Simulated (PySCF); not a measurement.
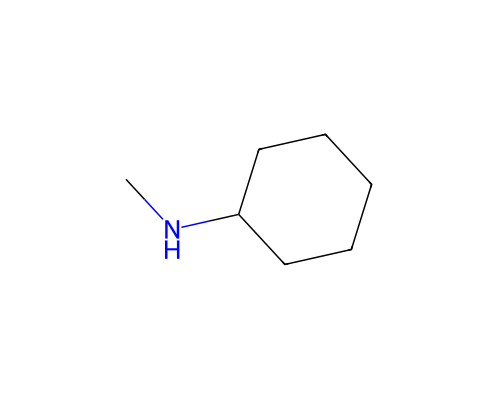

Simulated data, not a measurement (program: PySCF).

Write the SMILES.

CNC1CCCCC1

What is the molecular formula?

C7H15N.

An optimisation with PBE0-D3(BJ)/def2-SVP gave a structure of which point group?

C1. Other conformers may differ.

Cost: the PBE0-D3(BJ)/def2-SVP geometry optimisation behind this (23 atoms in its input) took 1.8 min of wall time on one thread (processor not recorded).
